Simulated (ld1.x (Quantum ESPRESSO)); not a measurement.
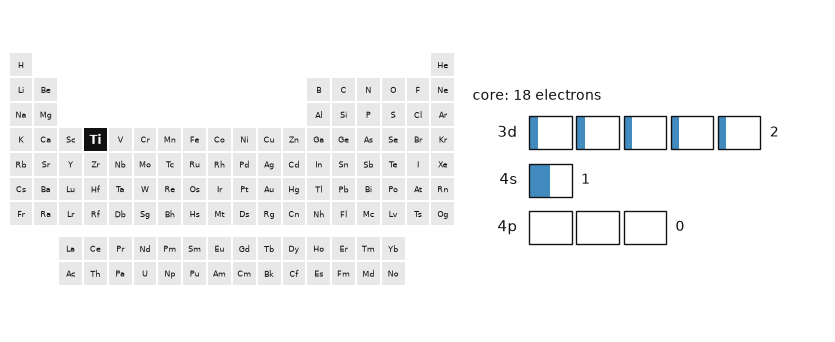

Left, the place of titanium in the periodic table; right, the valence shells of the reference configuration: a box for each of the 2l + 1 orbitals, shaded by the share of the shell that is filled, with the electron count at the right.

**Run report: Ti, pseudopotential generation (part 1 of 2)**

Titanium (Ti, Z = 22), core [Ar], reference valence 3d2 4s1 4p0 (an ion of charge +1), valence charge 4. Computed at this level: TM potential, PBE, scalar-relativistic, made with ld1.x (Quantum ESPRESSO) 7.5.

**The input**
```
 &input
   title='Ti', zed=22., rel=1, dft='PBE', iswitch=3,
   config='[Ar] 3d2 4s1 4p0',
   nld=3, rlderiv=3.00, eminld=-3.0, emaxld=5.0, deld=0.02
 /
 &inputp
   pseudotype=2, tm=.true., lloc=0,
   nlcc=.true., rcore=1.35,
   file_pseudopw='Ti.UPF', file_wfcaegen='ae.wfc', file_wfcncgen='nc.wfc', file_beta='beta', file_chi='chi'
 /
3
4P  2  1   0.00   0.00  2.78  2.78  0.0
3D  3  2   2.00   0.00  2.48  2.48  0.0
4S  1  0   1.00   0.00  2.22  2.22  0.0
 &test
   configts(1)='3d2 4s1 4p0'
 /
```

**Input of the test run**
```
 &input
   title='Ti', zed=22., rel=1, dft='PBE', iswitch=2,
   config='[Ar] 3d2 4s1 4p0'
 /
 &test
   file_pseudo='Ti.UPF', nconf=8,
   configts(1)='3d2 4s1 4p0',
   configts(2)='3d2 4s2 4p0',
   configts(3)='3d2 4s0 4p0',
   configts(4)='3d1 4s0 4p0',
   configts(5)='3d1 4s2 4p1',
   configts(6)='3d1 4s2 4p0',
   configts(7)='3d3 4s1 4p0',
   configts(8)='3d3 4s0 4p0'
 /
```

Launched with:
```bash
ld1.x < Ti.in > Ti.out
```

**Log**
```
     Program LD1 v.7.5
     --------------------------- All-electron run ----------------------------

     Ti
     scalar relativistic calculation

     atomic number is 22.00
     dft =PBE   lsd =0 sic =0 latt =0  beta=0.20 tr2=1.0E-14
     Exchange-correlation= PBE
                           (   1   4   3   4   0   0   0)
     mesh =1177 r(mesh) = 100.37945 a.u. xmin = -7.00 dx = 0.01250
     1 Ry =  13.60569312 eV, c = 137.03599908

     n l     nl                  e(Ry)          e(Ha)          e(eV)
     1 0     1S 1( 2.00)      -358.3996      -179.1998     -4876.2746
     2 0     2S 1( 2.00)       -39.9965       -19.9982      -544.1796
     2 1     2P 1( 6.00)       -33.1857       -16.5929      -451.5150
     3 0     3S 1( 2.00)        -5.1389        -2.5694       -69.9180
     3 1     3P 1( 6.00)        -3.3921        -1.6960       -46.1517
     3 2     3D 1( 2.00)        -0.8355        -0.4178       -11.3676
     4 0     4S 1( 1.00)        -0.7608        -0.3804       -10.3506
     4 1     4P 1( 0.00)        -0.4855        -0.2427        -6.6054

     final scf error:  1.2E-15 reached in  22 iterations

     Etot =   -1706.591160 Ry,    -853.295580 Ha,  -23219.355615 eV

     Ekin =    1720.988062 Ry,     860.494031 Ha,   23415.235435 eV
     Encl =   -4046.328095 Ry,   -2023.164047 Ha,  -55053.098335 eV
     Eh   =     702.271483 Ry,     351.135742 Ha,    9554.890290 eV
     Exc  =     -83.522610 Ry,     -41.761305 Ha,   -1136.383006 eV

     normalization and overlap integrals

     s(1S/1S) =  1.000000  <r> =   0.0696  <r2> =    0.0065  r(max) =   0.0455
     s(2S/2S) =  1.000000  <r> =   0.3249  <r2> =    0.1248  r(max) =   0.2682
     s(2P/2P) =  1.000000  <r> =   0.2899  <r2> =    0.1037  r(max) =   0.2196
     s(3S/3S) =  1.000000  <r> =   1.0073  <r2> =    1.1705  r(max) =   0.8685
     s(3P/3P) =  1.000000  <r> =   1.0858  <r2> =    1.3890  r(max) =   0.9016
     s(3D/3D) =  1.000000  <r> =   1.5190  <r2> =    3.0301  r(max) =   0.9841
     s(4S/4S) =  1.000000  <r> =   3.1899  <r2> =   11.5793  r(max) =   2.7427
     s(4P/4P) =  1.000000  <r> =   3.9472  <r2> =   17.8085  r(max) =   3.3500

     ------------------------ End of All-electron run ------------------------

     --------------------- Generating NC pseudopotential ---------------------

      Generating local pot.: lloc=0, matching radius rcloc =   2.2200

      Computing core charge for nlcc:

       r > 1.36 : true rho core
       r < 1.36 : rho core = a sin(br)/r    a=   6.21  b=   1.88

      Integrated core pseudo-charge :   6.43

      Wfc   4P  rcut= 2.812  Using Troullier-Martins method

      Wfc   3D  rcut= 2.482  Using Troullier-Martins method

     ------------------- End of pseudopotential generation -------------------

     --------------------------- All-electron run ----------------------------

     Ti
     scalar relativistic calculation

     atomic number is 22.00
     dft =PBE   lsd =0 sic =0 latt =0  beta=0.20 tr2=1.0E-14
     Exchange-correlation= PBE
                           (   1   4   3   4   0   0   0)
     mesh =1177 r(mesh) = 100.37945 a.u. xmin = -7.00 dx = 0.01250
     1 Ry =  13.60569312 eV, c = 137.03599908

     n l     nl                  e(Ry)          e(Ha)          e(eV)
     1 0     1S 1( 2.00)      -358.3996      -179.1998     -4876.2746
     2 0     2S 1( 2.00)       -39.9965       -19.9982      -544.1796
     2 1     2P 1( 6.00)       -33.1857       -16.5929      -451.5150
     3 0     3S 1( 2.00)        -5.1389        -2.5694       -69.9180
     3 1     3P 1( 6.00)        -3.3921        -1.6960       -46.1517
     3 2     3D 1( 2.00)        -0.8355        -0.4178       -11.3676
     4 0     4S 1( 1.00)        -0.7608        -0.3804       -10.3506
     4 1     4P 1( 0.00)        -0.4855        -0.2427        -6.6054

     final scf error:  1.2E-15 reached in  22 iterations

     Etot =   -1706.591160 Ry,    -853.295580 Ha,  -23219.355615 eV

     Ekin =    1720.988062 Ry,     860.494031 Ha,   23415.235435 eV
     Encl =   -4046.328095 Ry,   -2023.164047 Ha,  -55053.098335 eV
     Eh   =     702.271483 Ry,     351.135742 Ha,    9554.890290 eV
     Exc  =     -83.522610 Ry,     -41.761305 Ha,   -1136.383006 eV

     normalization and overlap integrals

     s(1S/1S) =  1.000000  <r> =   0.0696  <r2> =    0.0065  r(max) =   0.0455
     s(2S/2S) =  1.000000  <r> =   0.3249  <r2> =    0.1248  r(max) =   0.2682
     s(2P/2P) =  1.000000  <r> =   0.2899  <r2> =    0.1037  r(max) =   0.2196
     s(3S/3S) =  1.000000  <r> =   1.0073  <r2> =    1.1705  r(max) =   0.8685
     s(3P/3P) =  1.000000  <r> =   1.0858  <r2> =    1.3890  r(max) =   0.9016
     s(3D/3D) =  1.000000  <r> =   1.5190  <r2> =    3.0301  r(max) =   0.9841
     s(4S/4S) =  1.000000  <r> =   3.1899  <r2> =   11.5793  r(max) =   2.7427
     s(4P/4P) =  1.000000  <r> =   3.9472  <r2> =   17.8085  r(max) =   3.3500

     ------------------------ End of All-electron run ------------------------

     Computing logarithmic derivative in   3.01237
     Computing logarithmic derivative in   3.01237
     Computing the partial wave expansion
       no projector for channel:   0
     R is outside the sphere for l=    1 j= 0.00
     R is outside the sphere for l=    2 j= 0.00

     ---------------------- Testing the pseudopotential ----------------------

     Ti
     scalar relativistic calculation

     atomic number is 22.00   valence charge is  4.00
     dft =PBE   lsd =0 sic =0 latt =0  beta=0.20 tr2=1.0E-14
     mesh =1177 r(mesh) = 100.37945 xmin = -7.00 dx = 0.01250

     n l     nl             e AE (Ry)        e PS (Ry)    De AE-PS (Ry)
     3 2     3D   1( 2.00)       -0.83550       -0.83550        0.00000
     1 0     4S   1( 1.00)       -0.76075       -0.76075       -0.00000
     2 1     4P   1( 0.00)       -0.48549       -0.48549       -0.00000

     eps = 2.1E-15  iter =  9

     Etot =   -1706.591160 Ry,    -853.295580 Ha,  -23219.355615 eV
     Etotps =   -13.736763 Ry,      -6.868381 Ha,    -186.898180 eV

     Ekin =      10.870263 Ry,       5.435131 Ha,     147.897460 eV
     Encl =      -6.432509 Ry,      -3.216254 Ha,     -87.518737 eV
     Ehrt =       3.946531 Ry,       1.973266 Ha,      53.695291 eV
     Ecxc =     -10.340967 Ry,      -5.170483 Ha,    -140.696020 eV
     (Ecc =      -7.533602 Ry,      -3.766801 Ha,    -102.499872 eV)
     Epseu=     -11.780081 Ry,      -5.890041 Ha,    -160.276173 eV

     ---------------------- End of pseudopotential test ----------------------
```

**Output of the test run (extracts)**
```
     ---------------------- Testing the pseudopotential ----------------------

     Ti
     scalar relativistic calculation

     atomic number is 22.00   valence charge is  4.00
     dft =PBE   lsd =0 sic =0 latt =0  beta=0.20 tr2=1.0E-14
     mesh =1177 r(mesh) = 100.37945 xmin = -7.00 dx = 0.01250

     n l     nl             e AE (Ry)        e PS (Ry)    De AE-PS (Ry)
     3 2     3D   1( 2.00)       -0.83550       -0.83550        0.00000
     1 0     4S   1( 1.00)       -0.76075       -0.76075       -0.00000
     2 1     4P   1( 0.00)       -0.48549       -0.48549       -0.00000

     eps = 3.4E-15  iter =  9

     Etot =   -1706.591160 Ry,    -853.295580 Ha,  -23219.355616 eV
     Etotps =   -13.736763 Ry,      -6.868381 Ha,    -186.898181 eV

     Ekin =      10.870263 Ry,       5.435131 Ha,     147.897459 eV
     Encl =      -6.432509 Ry,      -3.216254 Ha,     -87.518737 eV
     Ehrt =       3.946531 Ry,       1.973266 Ha,      53.695291 eV
     Ecxc =     -10.340967 Ry,      -5.170483 Ha,    -140.696020 eV
     (Ecc =      -7.533602 Ry,      -3.766801 Ha,    -102.499872 eV)
     Epseu=     -11.780081 Ry,      -5.890041 Ha,    -160.276173 eV

     ---------------------- End of pseudopotential test ----------------------

     ---------------------- Testing the pseudopotential ----------------------

     Ti
     scalar relativistic calculation

     atomic number is 22.00   valence charge is  4.00
     dft =PBE   lsd =0 sic =0 latt =0  beta=0.20 tr2=1.0E-14
     mesh =1177 r(mesh) = 100.37945 xmin = -7.00 dx = 0.01250

     n l     nl             e AE (Ry)        e PS (Ry)    De AE-PS (Ry)
     3 2     3D   1( 2.00)       -0.31302       -0.31360        0.00058
     1 0     4S   1( 2.00)       -0.32830       -0.32824       -0.00006
     2 1     4P   1( 0.00)       -0.10777       -0.10783        0.00006

     eps = 7.6E-15  iter = 12

     Etot =   -1707.131133 Ry,    -853.565567 Ha,  -23226.702321 eV
     Etotps =   -14.276670 Ry,      -7.138335 Ha,    -194.243996 eV
     dEtot_ae =      -0.539973 Ry
     dEtot_ps =      -0.539907 Ry,   Delta E=      -0.000065 Ry

     Ekin =      10.579851 Ry,       5.289926 Ha,     143.946206 eV
     Encl =      -8.684442 Ry,      -4.342221 Ha,    -118.157851 eV
     Ehrt =       5.735791 Ry,       2.867896 Ha,      78.039413 eV
     Ecxc =     -10.644983 Ry,      -5.322492 Ha,    -144.832373 eV
     (Ecc =      -7.533602 Ry,      -3.766801 Ha,    -102.499872 eV)
     Epseu=     -11.262887 Ry,      -5.631444 Ha,    -153.239390 eV

     ---------------------- End of pseudopotential test ----------------------

     ---------------------- Testing the pseudopotential ----------------------

     Ti
     scalar relativistic calculation

     atomic number is 22.00   valence charge is  4.00
     dft =PBE   lsd =0 sic =0 latt =0  beta=0.20 tr2=1.0E-14
     mesh =1177 r(mesh) = 100.37945 xmin = -7.00 dx = 0.01250

     n l     nl             e AE (Ry)        e PS (Ry)    De AE-PS (Ry)
     3 2     3D   1( 2.00)       -1.44648       -1.45216        0.00567  !
     1 0     4S   1( 0.00)       -1.24186       -1.24508        0.00322
     2 1     4P   1( 0.00)       -0.91224       -0.91412        0.00188

     eps = 1.4E-17  iter =  7

     Etot =   -1705.593615 Ry,    -852.796807 Ha,  -23205.783315 eV
     Etotps =   -12.738049 Ry,      -6.369024 Ha,    -173.309984 eV
     dEtot_ae =       0.997546 Ry
     dEtot_ps =       0.998714 Ry,   Delta E=      -0.001168 Ry

     Ekin =      11.123479 Ry,       5.561740 Ha,     151.342647 eV
     Encl =      -3.884844 Ry,      -1.942422 Ha,     -52.855993 eV
     Ehrt =       2.400585 Ry,       1.200293 Ha,      32.661629 eV
     Ecxc =     -10.010241 Ry,      -5.005120 Ha,    -136.196261 eV
     (Ecc =      -7.533602 Ry,      -3.766801 Ha,    -102.499872 eV)
     Epseu=     -12.367029 Ry,      -6.183515 Ha,    -168.262005 eV

     ---------------------- End of pseudopotential test ----------------------

     ---------------------- Testing the pseudopotential ----------------------

     Ti
     scalar relativistic calculation

     atomic number is 22.00   valence charge is  4.00
     dft =PBE   lsd =0 sic =0 latt =0  beta=0.20 tr2=1.0E-14
     mesh =1177 r(mesh) = 100.37945 xmin = -7.00 dx = 0.01250

     n l     nl             e AE (Ry)        e PS (Ry)    De AE-PS (Ry)
     3 2     3D   1( 1.00)       -2.54976       -2.58096        0.03120  !
     1 0     4S   1( 0.00)       -1.94362       -1.97095        0.02733  !
     2 1     4P   1( 0.00)       -1.53584       -1.54344        0.00761  !

     eps = 3.2E-18  iter =  7

     Etot =   -1703.612957 Ry,    -851.806478 Ha,  -23178.835093 eV
     Etotps =   -10.735957 Ry,      -5.367978 Ha,    -146.070130 eV
     dEtot_ae =       2.978204 Ry
     dEtot_ps =       3.000806 Ry,   Delta E=      -0.022603 Ry

     Ekin =       6.209705 Ry,       3.104853 Ha,      84.487343 eV
     Encl =      -1.842999 Ry,      -0.921500 Ha,     -25.075282 eV
     Ehrt =       0.650644 Ry,       0.325322 Ha,       8.852462 eV
     Ecxc =      -8.842249 Ry,      -4.421125 Ha,    -120.304927 eV
     (Ecc =      -7.533602 Ry,      -3.766801 Ha,    -102.499872 eV)
     Epseu=      -6.911057 Ry,      -3.455529 Ha,     -94.029726 eV

     ---------------------- End of pseudopotential test ----------------------

     ---------------------- Testing the pseudopotential ----------------------

     Ti
     scalar relativistic calculation

     atomic number is 22.00   valence charge is  4.00
     dft =PBE   lsd =0 sic =0 latt =0  beta=0.20 tr2=1.0E-14
     mesh =1177 r(mesh) = 100.37945 xmin = -7.00 dx = 0.01250

     n l     nl             e AE (Ry)        e PS (Ry)    De AE-PS (Ry)
     3 2     3D   1( 1.00)       -0.68514       -0.70448        0.01933  !
     1 0     4S   1( 2.00)       -0.45729       -0.45853        0.00124
     2 1     4P   1( 1.00)       -0.18855       -0.18512       -0.00343

     eps = 6.2E-15  iter = 12

     Etot =   -1706.787734 Ry,    -853.393867 Ha,  -23222.030139 eV
     Etotps =   -13.920433 Ry,      -6.960217 Ha,    -189.397141 eV
     dEtot_ae =      -0.196574 Ry
     dEtot_ps =      -0.183670 Ry,   Delta E=      -0.012904 Ry

     Ekin =       6.606169 Ry,       3.303084 Ha,      89.881502 eV
     Encl =      -8.944192 Ry,      -4.472096 Ha,    -121.691936 eV
     Ehrt =       4.870939 Ry,       2.435470 Ha,      66.272502 eV
     Ecxc =     -10.028330 Ry,      -5.014165 Ha,    -136.442386 eV
     (Ecc =      -7.533602 Ry,      -3.766801 Ha,    -102.499872 eV)
     Epseu=      -6.425018 Ry,      -3.212509 Ha,     -87.416823 eV

     ---------------------- End of pseudopotential test ----------------------
```

(Continued in part 2.) Outcome of the run: generated.

Timing: the calculation behind this took 1.3 s of wall time on one thread (processor not recorded).
